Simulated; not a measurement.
# BiBr₃ bilayer: electron bands in an electric field

BiBr₃ bilayer, a = 7.153 Å in the plane. Calculated with the PBE functional (a plane-wave cutoff of 420 eV and 12 × 12 × 1 k-points). The field stands at right angles to the layer. Each panel has its zero at its own valence-band top.

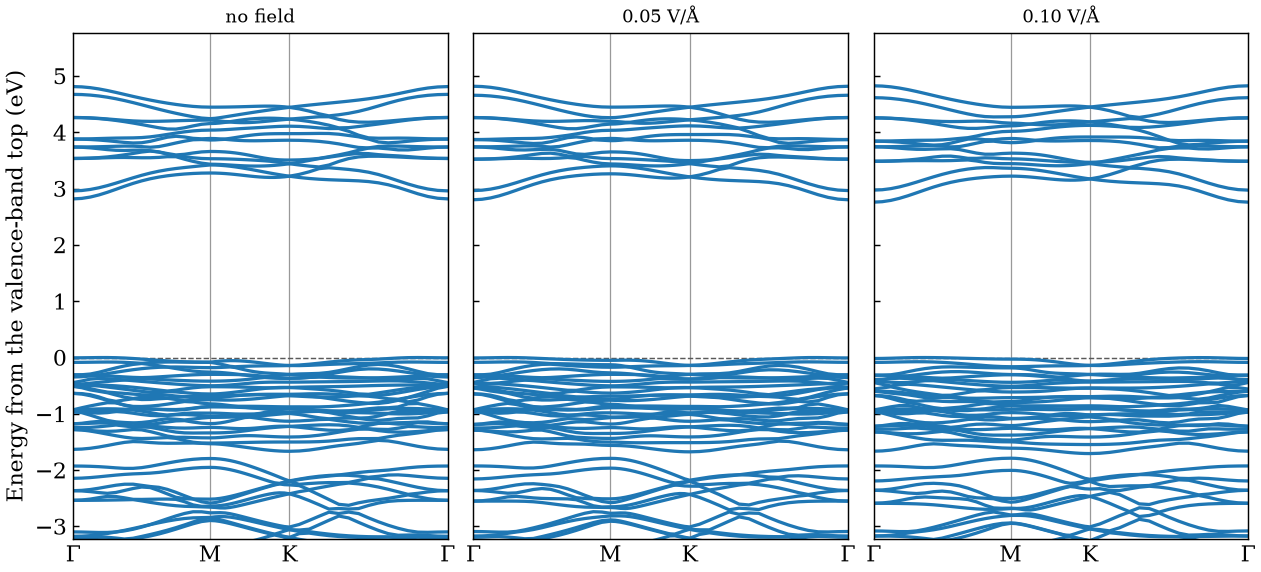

| field | gap on the path (eV) | smallest vertical gap (eV) | valence top | conduction bottom |
| --- | --- | --- | --- | --- |
| no field | 2.82 | 2.82 | between Γ and K (about 19 % of the way from Γ) | Γ |
| 0.05 V/Å | 2.80 | 2.81 | between Γ and M (about 25 % of the way from Γ) | Γ |
| 0.10 V/Å | 2.76 | 2.78 | between Γ and M (about 38 % of the way from Γ) | Γ |

The gap on this path is largest with no field, 2.82 eV, and smallest with 0.10 V/Å, 2.76 eV. PBE as a rule gives too small a gap, so the measured one is probably larger. Spin–orbit coupling is left out.

What the underlying runs cost (PBE-D3(BJ), BiBr3, 16 atoms, k-mesh 12×12×1, cutoff 420 eV), all on 4 threads of Arm Neoverse V1, shared host:

| run | wall time |
| --- | --- |
| SCF, bands and DOS | 3.7 min |
| SCF and bands | 3.4 min |
| SCF and bands (altered settings) | 5.6 min |
